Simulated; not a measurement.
Hf32BO64 (charge +2): single-point calculation (part 1 of 2)

The run: single-point calculation of Hf32BO64 (defect cell, 97 atoms in the cell, total charge +2). Method and program: DFT, HSE06, PAW, plane waves (unnamed code).

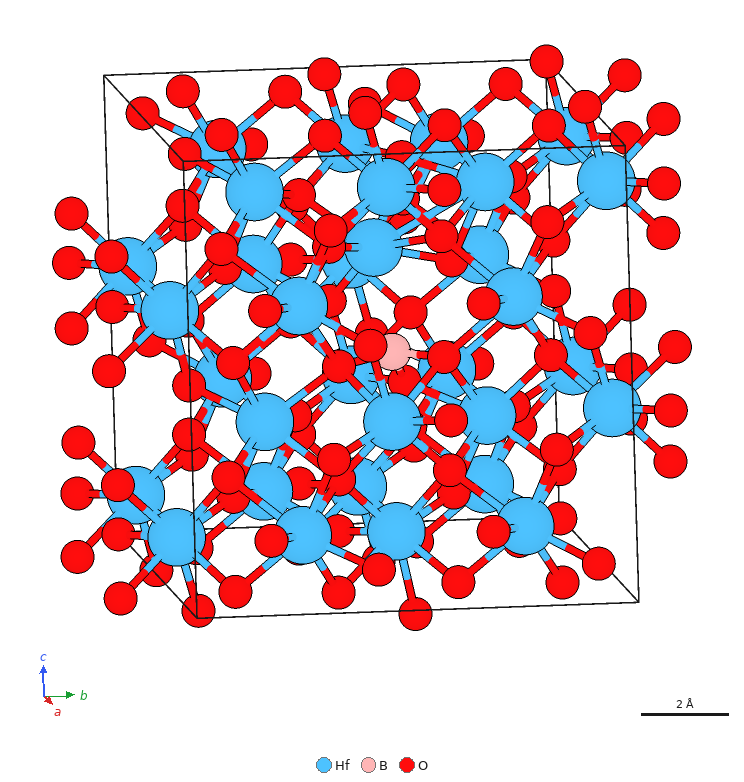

The structure (ball-and-stick view of the cell of the calculation, seen slightly off an axis; bonded neighbours outside the cell are drawn too). An atom can appear more than once, as a periodic image.

### Input file
```yaml
crystal:
  lattice:
    - [10.192033, 0.000000, -0.028122]
    - [0.000000, 10.353053, 0.000000]
    - [-1.730651, 0.000000, 10.398275]
  atoms:
    - { symbol: Hf, position: [0.139625, 0.019902, 0.106784] }
    - { symbol: Hf, position: [0.132270, 0.018338, 0.605996] }
    - { symbol: Hf, position: [0.138536, 0.522198, 0.108143] }
    - { symbol: Hf, position: [0.138947, 0.520671, 0.605010] }
    - { symbol: Hf, position: [0.637546, 0.022546, 0.108116] }
    - { symbol: Hf, position: [0.637534, 0.022618, 0.604868] }
    - { symbol: Hf, position: [0.641614, 0.518987, 0.104563] }
    - { symbol: Hf, position: [0.360641, 0.271123, 0.147916] }
    - { symbol: Hf, position: [0.354073, 0.263480, 0.644540] }
    - { symbol: Hf, position: [0.361584, 0.770678, 0.146520] }
    - { symbol: Hf, position: [0.358311, 0.775666, 0.647717] }
    - { symbol: Hf, position: [0.861584, 0.268667, 0.146363] }
    - { symbol: Hf, position: [0.864005, 0.274956, 0.648351] }
    - { symbol: Hf, position: [0.863204, 0.771930, 0.149189] }
    - { symbol: Hf, position: [0.853787, 0.762766, 0.650084] }
    - { symbol: Hf, position: [0.356419, 0.476806, 0.394808] }
    - { symbol: Hf, position: [0.353285, 0.479433, 0.900302] }
    - { symbol: Hf, position: [0.362155, 0.977973, 0.397766] }
    - { symbol: Hf, position: [0.358331, 0.979860, 0.900231] }
    - { symbol: Hf, position: [0.870846, 0.477627, 0.389596] }
    - { symbol: Hf, position: [0.866648, 0.480040, 0.901813] }
    - { symbol: Hf, position: [0.860146, 0.977338, 0.399846] }
    - { symbol: Hf, position: [0.864893, 0.978304, 0.898000] }
    - { symbol: Hf, position: [0.137958, 0.224375, 0.354817] }
    - { symbol: Hf, position: [0.137619, 0.227462, 0.856829] }
    - { symbol: Hf, position: [0.140481, 0.731309, 0.355887] }
    - { symbol: Hf, position: [0.136779, 0.729567, 0.854401] }
    - { symbol: Hf, position: [0.636404, 0.230045, 0.353338] }
    - { symbol: Hf, position: [0.643017, 0.221047, 0.858087] }
    - { symbol: Hf, position: [0.638633, 0.732301, 0.350033] }
    - { symbol: Hf, position: [0.640365, 0.743682, 0.861248] }
    - { symbol: Hf, position: [0.577444, 0.497776, 0.714546], spin: 0.091 }
    - { symbol: B, position: [0.661520, 0.517847, 0.501379], spin: 0.091 }
    - { symbol: O, position: [0.036056, 0.167191, 0.170590] }
    - { symbol: O, position: [0.034392, 0.168790, 0.673258] }
    - { symbol: O, position: [0.037061, 0.669955, 0.173020] }
    - { symbol: O, position: [0.030393, 0.664161, 0.671564] }
    - { symbol: O, position: [0.535759, 0.171393, 0.172377] }
    - { symbol: O, position: [0.534263, 0.168070, 0.673165] }
    - { symbol: O, position: [0.536697, 0.669565, 0.164494] }
    - { symbol: O, position: [0.532549, 0.681373, 0.671466], spin: 0.091 }
    - { symbol: O, position: [0.465066, 0.417690, 0.075333] }
    - { symbol: O, position: [0.450383, 0.417247, 0.576707], spin: 0.091 }
    - { symbol: O, position: [0.462623, 0.921529, 0.085196] }
    - { symbol: O, position: [0.462044, 0.923093, 0.582674] }
    - { symbol: O, position: [0.963989, 0.420747, 0.084960] }
    - { symbol: O, position: [0.964086, 0.416690, 0.575305] }
    - { symbol: O, position: [0.965890, 0.917822, 0.081129] }
    - { symbol: O, position: [0.958625, 0.915969, 0.584583] }
    - { symbol: O, position: [0.461300, 0.329544, 0.331256] }
    - { symbol: O, position: [0.477355, 0.350025, 0.815556], spin: 0.091 }
    - { symbol: O, position: [0.462492, 0.823979, 0.334004] }
    - { symbol: O, position: [0.460348, 0.832472, 0.836112] }
    - { symbol: O, position: [0.964654, 0.326677, 0.329013] }
    - { symbol: O, position: [0.968048, 0.334181, 0.831106] }
    - { symbol: O, position: [0.963742, 0.831040, 0.333224] }
    - { symbol: O, position: [0.959642, 0.825956, 0.830639] }
    - { symbol: O, position: [0.032822, 0.079458, 0.423261] }
    - { symbol: O, position: [0.037311, 0.078762, 0.921051] }
    - { symbol: O, position: [0.039691, 0.580956, 0.420449] }
    - { symbol: O, position: [0.038168, 0.581510, 0.924446] }
    - { symbol: O, position: [0.537372, 0.078473, 0.419661] }
    - { symbol: O, position: [0.531329, 0.085273, 0.925184] }
    - { symbol: O, position: [0.548927, 0.563787, 0.413415], spin: 0.091 }
    - { symbol: O, position: [0.540741, 0.574107, 0.902764], spin: 0.091 }
    - { symbol: O, position: [0.222388, 0.378794, 0.242139] }
    - { symbol: O, position: [0.226209, 0.377083, 0.744062] }
    - { symbol: O, position: [0.224824, 0.878600, 0.242658] }
    - { symbol: O, position: [0.219619, 0.879569, 0.742927] }
    - { symbol: O, position: [0.724699, 0.378797, 0.238959] }
    - { symbol: O, position: [0.730097, 0.370700, 0.749313], spin: 0.091 }
    - { symbol: O, position: [0.722400, 0.878469, 0.243390] }
    - { symbol: O, position: [0.721520, 0.879628, 0.743414] }
    - { symbol: O, position: [0.275750, 0.129598, 0.012474] }
    - { symbol: O, position: [0.273644, 0.125483, 0.510154] }
    - { symbol: O, position: [0.278255, 0.628098, 0.010368] }
    - { symbol: O, position: [0.277591, 0.629317, 0.511460] }
    - { symbol: O, position: [0.776871, 0.127369, 0.011487] }
    - { symbol: O, position: [0.773642, 0.138132, 0.511385] }
    - { symbol: O, position: [0.773715, 0.632552, 0.014433] }
    - { symbol: O, position: [0.766673, 0.616689, 0.506329], spin: 0.091 }
    - { symbol: O, position: [0.277286, 0.120147, 0.261708] }
    - { symbol: O, position: [0.275964, 0.121317, 0.762217] }
    - { symbol: O, position: [0.278539, 0.620534, 0.261327] }
    - { symbol: O, position: [0.274879, 0.620078, 0.760477] }
    - { symbol: O, position: [0.775405, 0.119911, 0.261693] }
    - { symbol: O, position: [0.776905, 0.119029, 0.762176] }
    - { symbol: O, position: [0.777630, 0.620392, 0.260510] }
    - { symbol: O, position: [0.767431, 0.619028, 0.770770], spin: 0.091 }
    - { symbol: O, position: [0.218995, 0.368000, 0.489803] }
    - { symbol: O, position: [0.222465, 0.370307, 0.993034] }
    - { symbol: O, position: [0.221828, 0.871612, 0.492315] }
    - { symbol: O, position: [0.222543, 0.869234, 0.992473] }
    - { symbol: O, position: [0.714173, 0.387729, 0.483981], spin: 0.091 }
    - { symbol: O, position: [0.724646, 0.369762, 0.991442] }
    - { symbol: O, position: [0.722427, 0.866125, 0.493286] }
    - { symbol: O, position: [0.724627, 0.876621, 0.995807] }
  symmetry: { detect: false }
kpoints:
  mp_grid: { grid: [1, 1, 1], shift: [0.25, 0.25, 0.25] }
hamiltonian:
  xc: hse06
total_charge: 2
magnetization:
  spin_polarized: true
scf:
  occupations: { method: fermi_dirac, width: 0.01 }
output:
  forces: true
  eigenvalues: true
  populations: true
  charged_corrections: { epsilon: 18 }
  eigenstates: { kpoints: [[0.25, 0.25, 0.25]], e_range: [-6.0, 6.0], localisation: true }
```

Run on 1 × NVIDIA H100 80GB HBM3, 4 threads of AMD EPYC, 65 GiB of memory available, shared host.

Command:
```bash
dft run in.yaml --threads 4 --pin off --max-ram 61750MiB --runs-dir r --events-out ev --progress --plain --backend cuda --devices 0, --max-vram 37GiB
```

### What the program printed
```
Pseudopotentials: kind: paw
Functional definition: HSE06
  parameter a = 0.25
  parameter omega = 0.11/bohr
  exchange = pbe_x - a*pbe_x_sr(omega) + a*exact_x_sr(omega)
  correlation = pbe_c
Crystal: 97 atoms, lattice volume = 1096.708 Å³
Basis set: ecut = 420 eV, 21483 PW (Γ), exchange–correlation on 144×144×144 points (8 copies of the dense FFT grid, shifted against one another)
Bands: 731, of which v1, the nominal top of the filled ones, is band 609 counted from 1 (608 counted from 0)
Symmetry: 1 space group operations
k-points: 1
Non-local potential: Hf, projectors of the file, l = 0: 3, l = 1: 2, l = 2: 2, l = 3: 3
Non-local potential: B, projectors of the file, l = 0: 2, l = 1: 2, l = 2: 1
Non-local potential: O, projectors of the file, l = 0: 2, l = 1: 2, l = 2: 1
PAW form: soft (Blöchl's): semilocal exchange-correlation on the pseudo side does not see the compensation charge
PAW frozen core: Hf, regenerated for the run's functional, and the local potential with it (the file was generated under x = pbe(κ = 0.804, μ = 0.2195149727645171), c = pbe(β = 0.06672455060314922))
PAW frozen core: B, regenerated for the run's functional, and the local potential with it (the file was generated under x = pbe(κ = 0.804, μ = 0.2195149727645171), c = pbe(β = 0.06672455060314922))
PAW frozen core: O, regenerated for the run's functional, and the local potential with it (the file was generated under x = pbe(κ = 0.804, μ = 0.2195149727645171), c = pbe(β = 0.06672455060314922))
PAW one-centre angular grid: Hf, 590 points (default); XC on 64 Gauss nodes
PAW one-centre angular grid: B, 110 points (default); XC on 64 Gauss nodes
PAW one-centre angular grid: O, 110 points (default); XC on 96 Gauss nodes
Initial density: superposition of atomic densities (chi_scale 0.1, normalization cell, long waves kept (reshape's long-wave potential 0.26 eV rms))
Starting moments: Σ|m| = 1.001 μB on 11 of 97 sites
Initial wavefunctions: pseudopotential atomic-orbital guess
Functional: x = pbe(κ = 0.804, μ = 0.2195149727645171), c = pbe(β = 0.06672455060314922), warm-up for x = pbe(κ = 0.804, μ = 0.2195149727645171) + 0.25 (exact − pbe) at short range (hse, ω = 0.20786987370883472 Å⁻¹), c = pbe(β = 0.06672455060314922); HSE06 as pw.x's `hse` composes it (authors' and Libxc's form: `xc: wpbeh`)
iter 1 solved again at ethr=7.60e-3 eV; its pass at ethr=1.00e-1 eV (dr2=9.24e1 eV) is discarded
SCF iter   1: F=—  HF=-539787.401766 eV  |F-HF|=—  |Δ(HF+E_count)|=         —  Δρ=4.50e-2 (↑4.50e-2 ↓4.44e-2)  dr2=9.38e1  dr2_m=5.80e-2  M=0.683 μB ∫|m|=0.754 μB  β_m=0.30  ethr=7.60e-3  ⟨swp⟩=3.0  Hψ=6992  notcnv=0
preconditioner: auto → none  [insulator: Δε(μ)=0.033 eV  Ē_g=19.042 eV  σ=0.010 eV  W_gap=0.68  n_scr=410 (ndim 8)  ℏωp=38.1 eV  f_vac=0.007  D(μ)=26.65/eV (n_scr^D=170)]
SCF iter   2: F=—  HF=-539763.142930 eV  |F-HF|=—  |Δ(HF+E_count)|=    2.43e1  Δρ=2.50e-2 (↑2.50e-2 ↓2.46e-2)  dr2=2.26e1  dr2_m=1.60e-1  M=0.998 μB ∫|m|=1.050 μB  β_m=0.30  ethr=7.60e-3  ⟨swp⟩=6.0  Hψ=3647  notcnv=0
SCF iter   3: F=—  HF=-539759.243420 eV  |F-HF|=—  |Δ(HF+E_count)|=    3.90e0  Δρ=1.51e-2 (↑1.51e-2 ↓1.50e-2)  dr2=6.28e0  dr2_m=7.60e-2  M=1.000 μB ∫|m|=1.044 μB  β_m=0.30  ethr=1.85e-3  ⟨swp⟩=5.0  Hψ=3482  notcnv=0
SCF iter   4: F=—  HF=-539758.900701 eV  |F-HF|=—  |Δ(HF+E_count)|=   3.43e-1  Δρ=7.03e-3 (↑7.03e-3 ↓6.82e-3)  dr2=6.66e-1  dr2_m=4.61e-2  M=1.000 μB ∫|m|=1.041 μB  β_m=0.30  ethr=5.16e-4  ⟨swp⟩=9.0  Hψ=4031  notcnv=0  defer=2
SCF iter   5: F=—  HF=-539759.230051 eV  |F-HF|=—  |Δ(HF+E_count)|=   3.29e-1  Δρ=3.97e-3 (↑3.97e-3 ↓3.84e-3)  dr2=1.94e-1  dr2_m=2.75e-2  M=1.000 μB ∫|m|=1.040 μB  β_m=0.30  ethr=5.47e-5  ⟨swp⟩=12.0  Hψ=3672  notcnv=0  defer=19
SCF iter   6: F=—  HF=-539759.406253 eV  |F-HF|=—  |Δ(HF+E_count)|=   1.76e-1  Δρ=1.53e-3 (↑1.53e-3 ↓1.49e-3)  dr2=2.04e-2  dr2_m=1.59e-2  M=1.000 μB ∫|m|=1.039 μB  β_m=0.30  ethr=1.59e-5  ⟨swp⟩=12.5  Hψ=3969  notcnv=0  defer=14
SCF iter   7: F=—  HF=-539759.421136 eV  |F-HF|=—  |Δ(HF+E_count)|=   1.49e-2  Δρ=1.02e-3 (↑1.01e-3 ↓1.02e-3)  dr2=3.31e-3  dr2_m=9.15e-3  M=1.000 μB ∫|m|=1.039 μB  β_m=0.30  ethr=1.68e-6  ⟨swp⟩=14.0  Hψ=4321  notcnv=0  defer=19
Mixer restart at iter 7: flushing history
spin-set hold released at iteration 7 (site moments contracting): the magnetisation degrees of freedom join the quasi-Newton model from the next iteration; the mixer history was flushed
SCF iter   8: F=—  HF=-539759.429720 eV  |F-HF|=—  |Δ(HF+E_count)|=   8.58e-3  Δρ=7.69e-4 (↑7.64e-4 ↓7.69e-4)  dr2=1.35e-3  dr2_m=5.28e-3  M=1.000 μB ∫|m|=1.038 μB  β_m=0.56  ethr=2.72e-7  ⟨swp⟩=8.0  Hψ=3866  notcnv=0  defer=19
SCF iter   9: F=—  HF=-539759.442770 eV  |F-HF|=—  |Δ(HF+E_count)|=   1.31e-2  Δρ=2.91e-4 (↑2.60e-4 ↓2.91e-4)  dr2=2.25e-3  dr2_m=5.18e-4  M=1.000 μB ∫|m|=1.039 μB  β_m=0.51  ethr=1.11e-7  ⟨swp⟩=8.0  Hψ=4433  notcnv=0  defer=14
SCF iter  10: F=—  HF=-539759.443389 eV  |F-HF|=—  |Δ(HF+E_count)|=   6.19e-4  Δρ=1.36e-4 (↑1.36e-4 ↓1.27e-4)  dr2=5.56e-4  dr2_m=1.03e-4  M=1.000 μB ∫|m|=1.040 μB  β_m=0.46  ethr=1.11e-7  ⟨swp⟩=9.0  Hψ=4150  notcnv=0  defer=11
iter 11 solved again at ethr=1.38e-9 eV; its pass at ethr=4.57e-8 eV (dr2=1.68e-5 eV) is discarded
SCF iter  11: F=-539759.443513 eV  HF=-539759.443489 eV  |F-HF|=2.39e-5  |Δ(HF+E_count)|=   9.98e-5  Δρ=5.54e-5 (↑5.26e-5 ↓5.54e-5)  dr2=1.68e-5  dr2_m=2.48e-5  M=1.000 μB ∫|m|=1.040 μB  ethr=1.38e-9  ⟨swp⟩=6.5  Hψ=6624  notcnv=0  defer=4
SCF 1 stopped early in 11 iterations: F = -539759.443513 eV  dr2 = 1.68e-5
  greatest PAW one-centre occupation: 0.999 electrons in one spin orbital (limit 2), on the Hf atom at site 25 (counted from 0), in its partial waves of l = 0
Initial density: handed on by an earlier stage of this run
Starting moments: Σ|m| = 1.001 μB on 11 of 97 sites; this step starts from the density that it was given
Initial wavefunctions: those handed on with the density
Functional: x = pbe(κ = 0.804, μ = 0.2195149727645171) + 0.25 (exact − pbe) at short range (hse, ω = 0.20786987370883472 Å⁻¹), c = pbe(β = 0.06672455060314922); HSE06 as pw.x's `hse` composes it (authors' and Libxc's form: `xc: wpbeh`)
Exchange kernel: α = 0.2500, screened, ω = 0.2079 Å⁻¹, Wigner–Seitz truncation, v(0) = 921.5191 eV·Å³, q-mesh 1×1×1, nearest image of the exchange supercell L = 10.19 Å, pair-density grid 50×50×50, without the augmentation charges, whose exchange is taken in its separable form (sized by the pseudopotential files, 72×72×72 at the most)
Frozen-core exchange: fock
SCF iter   1: F=—  HF=-539767.179852 eV  |F-HF|=—  |Δ(HF+E_count)|=         —  Δρ=5.50e-3 (↑5.49e-3 ↓5.50e-3)  dr2=1.42e0  dr2_m=1.04e-3  M=1.000 μB ∫|m|=1.073 μB  β_m=0.30  ethr=1.38e-8  ⟨swp⟩=10.0  Hψ=9271  notcnv=0
preconditioner: auto → none  [insulator: Δε(μ)=2.622 eV  Ē_g=21.625 eV  σ=0.010 eV  W_gap=1.00  n_scr=410 (ndim 8)  ℏωp=38.1 eV  f_vac=0.077  D(μ)=0.00/eV (n_scr^D=0)]
SCF iter   2: F=—  HF=-539766.441902 eV  |F-HF|=—  |Δ(HF+E_count)|=   7.38e-1  Δρ=4.03e-3 (↑4.03e-3 ↓4.03e-3)  dr2=6.60e-1  dr2_m=8.31e-4  M=1.000 μB ∫|m|=1.056 μB  β_m=0.47  ethr=1.38e-8  ⟨swp⟩=6.0  Hψ=7533  notcnv=0
SCF iter   3: F=—  HF=-539766.074289 eV  |F-HF|=—  |Δ(HF+E_count)|=   3.68e-1  Δρ=2.99e-3 (↑2.99e-3 ↓2.99e-3)  dr2=2.25e-1  dr2_m=8.25e-5  M=1.000 μB ∫|m|=1.055 μB  β_m=0.50  ethr=1.38e-8  ⟨swp⟩=7.0  Hψ=7944  notcnv=0
SCF iter   4: F=—  HF=-539765.961717 eV  |F-HF|=—  |Δ(HF+E_count)|=   1.13e-1  Δρ=5.85e-4 (↑5.84e-4 ↓5.85e-4)  dr2=8.44e-3  dr2_m=4.23e-5  M=1.000 μB ∫|m|=1.055 μB  β_m=0.51  ethr=1.38e-8  ⟨swp⟩=5.0  Hψ=6626  notcnv=0
SCF iter   5: F=—  HF=-539765.961415 eV  |F-HF|=—  |Δ(HF+E_count)|=   3.01e-4  Δρ=3.54e-4 (↑3.51e-4 ↓3.54e-4)  dr2=4.84e-3  dr2_m=1.21e-5  M=1.000 μB ∫|m|=1.055 μB  β_m=0.57  ethr=1.38e-8  ⟨swp⟩=5.0  Hψ=5895  notcnv=0
hybrid outer 1: dexx = +6.148e-1 eV, tail = 1.66e-2 eV
preconditioner: auto → none  [insulator: Δε(μ)=2.771 eV  Ē_g=21.377 eV  σ=0.010 eV  W_gap=1.00  n_scr=410 (ndim 8)  ℏωp=38.1 eV  f_vac=0.082  D(μ)=0.00/eV (n_scr^D=0)]
SCF iter   3: F=—  HF=-539765.930222 eV  |F-HF|=—  |Δ(HF+E_count)|=   3.88e-7  Δρ=3.38e-5 (↑3.37e-5 ↓3.38e-5)  dr2=2.60e-5  dr2_m=4.37e-8  M=1.000 μB ∫|m|=1.055 μB  β_m=0.39  ethr=7.90e-9  ⟨swp⟩=5.0  Hψ=3803  notcnv=0
SCF iter   4: F=—  HF=-539765.930215 eV  |F-HF|=—  |Δ(HF+E_count)|=   7.49e-6  Δρ=1.71e-5 (↑1.71e-5 ↓1.71e-5)  dr2=4.01e-6  dr2_m=2.42e-8  M=1.000 μB ∫|m|=1.055 μB  β_m=0.55  ethr=2.03e-9  ⟨swp⟩=7.0  Hψ=3068  notcnv=0  defer=3
SCF iter   5: F=—  HF=-539765.930215 eV  |F-HF|=—  |Δ(HF+E_count)|=   6.28e-7  Δρ=7.86e-6 (↑7.86e-6 ↓7.81e-6)  dr2=2.12e-6  dr2_m=3.91e-9  M=1.000 μB ∫|m|=1.055 μB  β_m=0.58  ethr=3.28e-10  ⟨swp⟩=8.0  Hψ=4162  notcnv=0  defer=20
SCF iter   6: F=—  HF=-539765.930215 eV  |F-HF|=—  |Δ(HF+E_count)|=   4.53e-7  Δρ=4.08e-6 (↑4.08e-6 ↓4.05e-6)  dr2=6.85e-7  dr2_m=7.78e-10  M=1.000 μB ∫|m|=1.055 μB  β_m=0.54  ethr=1.71e-10  ⟨swp⟩=7.5  Hψ=2875  notcnv=0  defer=17
SCF iter   7: F=—  HF=-539765.930215 eV  |F-HF|=—  |Δ(HF+E_count)|=   1.58e-7  Δρ=7.34e-7 (↑7.34e-7 ↓7.34e-7)  dr2=1.60e-8  dr2_m=2.34e-10  M=1.000 μB ∫|m|=1.055 μB  β_m=0.59  ethr=5.55e-11  ⟨swp⟩=9.0  Hψ=3388  notcnv=0  defer=3
SCF iter   8: F=—  HF=-539765.930215 eV  |F-HF|=—  |Δ(HF+E_count)|=  1.16e-10  Δρ=1.85e-7 (↑1.85e-7 ↓1.85e-7)  dr2=1.23e-9  dr2_m=5.36e-11  M=1.000 μB ∫|m|=1.055 μB  β_m=0.64  ethr=9.55e-12 (applied; sched 1.27e-12)  ⟨swp⟩=4.5  Hψ=2971  notcnv=0  defer=69
SCF iter   9: F=—  HF=-539765.930215 eV  |F-HF|=—  |Δ(HF+E_count)|=  8.15e-10  Δρ=1.09e-7 (↑1.09e-7 ↓1.09e-7)  dr2=6.65e-10  dr2_m=5.28e-12  M=1.000 μB ∫|m|=1.055 μB  β_m=0.53  ethr=8.18e-12 (applied; sched 1.00e-12)  ⟨swp⟩=9.5  Hψ=2718  notcnv=0
SCF iter  10: F=-539765.930215 eV  HF=-539765.930215 eV  |F-HF|=2.33e-10  |Δ(HF+E_count)|=  3.49e-10  Δρ=4.51e-8 (↑4.51e-8 ↓4.41e-8)  dr2=3.27e-11  dr2_m=6.50e-12  M=1.000 μB ∫|m|=1.055 μB  ethr=8.17e-12 (applied; sched 1.00e-12)  ⟨swp⟩=10.0  Hψ=2713  notcnv=0
SCF 3 converged in 10 iterations: F = -539765.930215 eV  dr2 = 3.27e-11
  Residual-converged pass: ⟨swp⟩=3.0  Hψ=3606  notcnv=0  max |occ|·‖R‖ = 1.9e-7 eV (tolerance 2.7e-7 eV)  dr2=3.69e-11  dr2_m=7.76e-12  dr2_onsite=2.16e-11  max |Δocc| = 0.0e0
  greatest PAW one-centre occupation: 1.003 electrons in one spin orbital (limit 2), on the Hf atom at site 25 (counted from 0), in its partial waves of l = 0
hybrid outer 2: dexx = +8.919e-5 eV, tail = 1.92e-6 eV, Δε = 4.69e-3 eV (about 1.18e-4 eV left of the loop's levels), ΔF = 2.52e-2 eV/Å (tail 5.05e-3)
```

Run time: the HSE06 single point behind this (97 atoms in its input) took 3.3 min of wall time on one NVIDIA H100 GPU, with 4 threads of AMD EPYC 7R13. The machine was shared, so the time is rough. The unnamed code was a development build.
